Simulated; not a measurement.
# TiC/GaN/TaC, plane by plane

A film of GaN between TiC and TaC, with empty space beyond the electrodes. The atoms were relaxed with PBE.

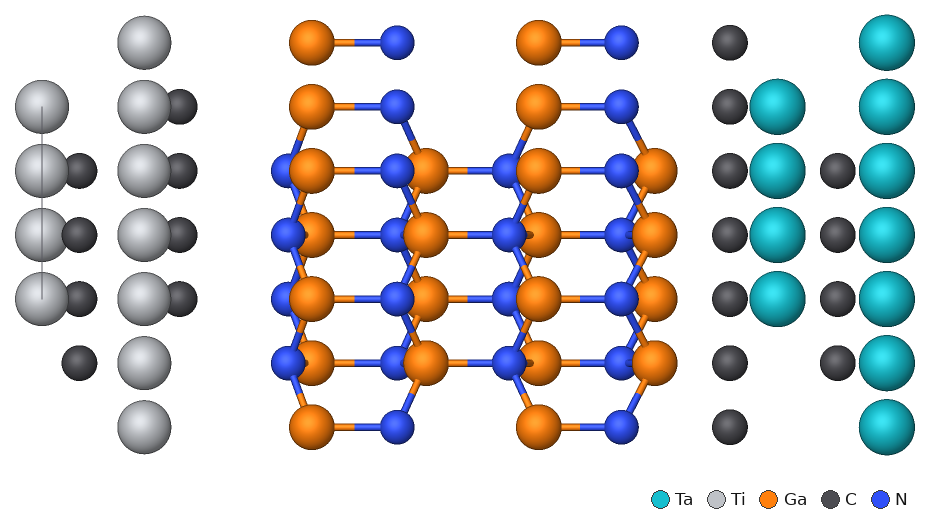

GaN has the wurtzite structure here. Left to right the picture shows four planes of TiC, eight planes that each hold Ga or N, and four planes of TaC. From its first to its last plane the GaN film measures 8.75 Å. Next to it the electrodes' nearest planes stand 2.60 Å away on the left and 1.80 Å on the right. To share one net in the plane, the materials are stretched (+) or compressed (−) along the interface: GaN by −4.9 % and TaC by −3.3 %.

| plane | atoms | distance to the next (Å) |
| --- | --- | --- |
| 1 | 1 Ti | 0.89 |
| 2 | 1 C | 1.55 |
| 3 | 1 Ti | 0.84 |
| 4 | 1 C | 2.60 |
| 5 | 1 N | 0.56 |
| 6 | 1 Ga | 2.04 |
| 7 | 1 N | 0.69 |
| 8 | 1 Ga | 1.98 |
| 9 | 1 N | 0.71 |
| 10 | 1 Ga | 1.97 |
| 11 | 1 N | 0.79 |
| 12 | 1 Ga | 1.80 |
| 13 | 1 C | 1.14 |
| 14 | 1 Ta | 1.44 |
| 15 | 1 C | 1.17 |
| 16 | 1 Ta |  |

The run (relaxation of atoms, PBE, TaTiGa2C2N2, 16 atoms, k-mesh 8×8×1, cutoff 420 eV) took 75 s on 4 threads of Arm Neoverse V1, shared host.
